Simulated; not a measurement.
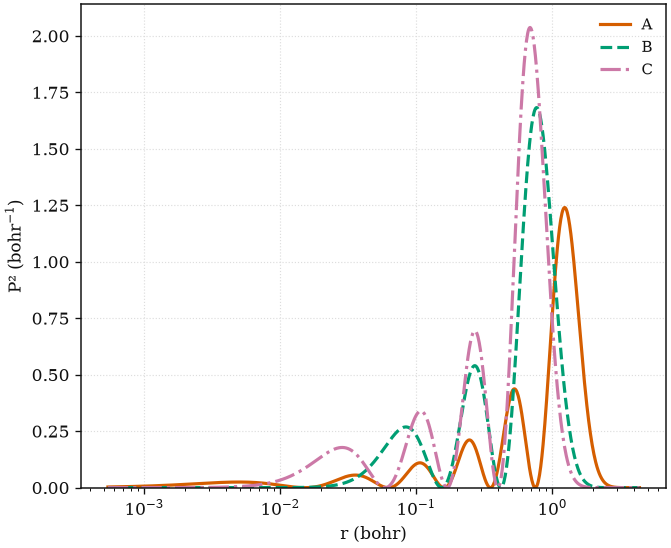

System: Np¹²⁺ (Z = 93, 81 electrons), configuration [Xe] 4f14 5d10 6s2 6p1 (high spin). All numbers are computed, not measured: scalar-relativistic Kohn-Sham, Slater X-alpha with alpha = 0.761, spin-polarised, spherical densities, finite nucleus (the in-house radial solver).

The plot shows the radial probability densities P² of 5p up, 5d up and 6s up.

Question: Which curve belongs to which orbital?

Answer: A is 6s up; B is 5d up; C is 5p up. 5p up: outer maximum at 0.684 bohr, ⟨r⟩ = 0.723 bohr, 3 nodes, eigenvalue −406.2 eV; 5d up: outer maximum at 0.765 bohr, ⟨r⟩ = 0.827 bohr, 2 nodes, eigenvalue −289.8 eV; 6s up: outer maximum at 1.23 bohr, ⟨r⟩ = 1.27 bohr, 5 nodes, eigenvalue −215.5 eV.

Timing: the run behind this took 0.36 s of wall time on one thread (processor not recorded).
